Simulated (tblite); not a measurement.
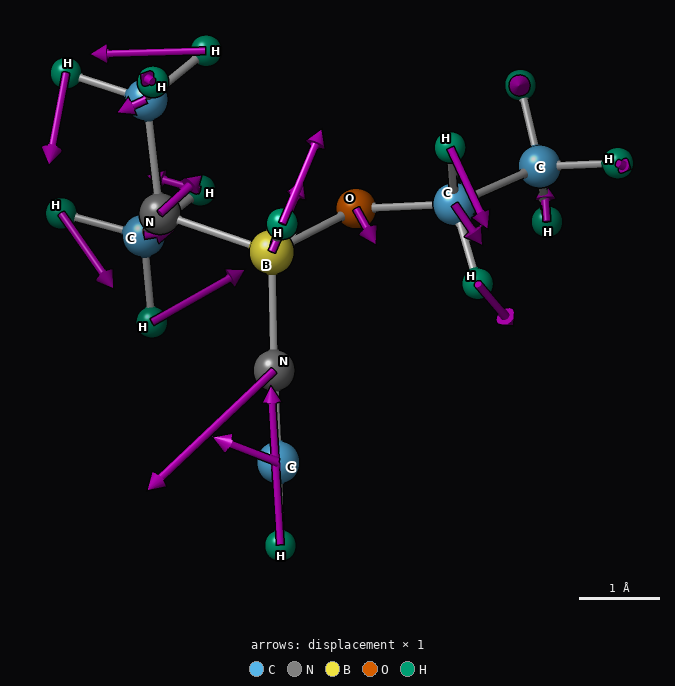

A relaxation of C₅H₁₃BN₂O. The starting structure is drawn; purple arrows show the displacements, at their true length. The two geometries are superimposed by the best rigid fit.

A ball-and-stick model, seen face on.

Method: tblite 0.8.0, GFN2-xTB geometry optimisation, gas phase. 

Q: Describe the change and its energy.

A: The atom that moves furthest after the best rigid fit is an N atom (2.31 Å). By element the largest moves are N 2.31 Å, H 2.04 Å, B 1.03 Å, C 0.95 Å, O 0.57 Å. Near-neighbour distances that change, for instance: B–N 1.492 → 4.490 Å, B–N 1.570 → 1.395 Å, B–O 1.494 → 1.370 Å, C–H 1.118 → 1.087 Å. Bonds break: B–N (1.49 → 4.49 Å). Bond angles that change, for instance: B–N–C 110.2° → 124.1°, N–B–H 108.0° → 120.2°, B–O–C 109.8° → 121.8°. Among other motions, groups turn about C–O by about 100°. After 204 geometry steps the energy has fallen by 1.449 eV. The run took 1.7 s on 1 thread of Arm Neoverse V1, on a shared host.
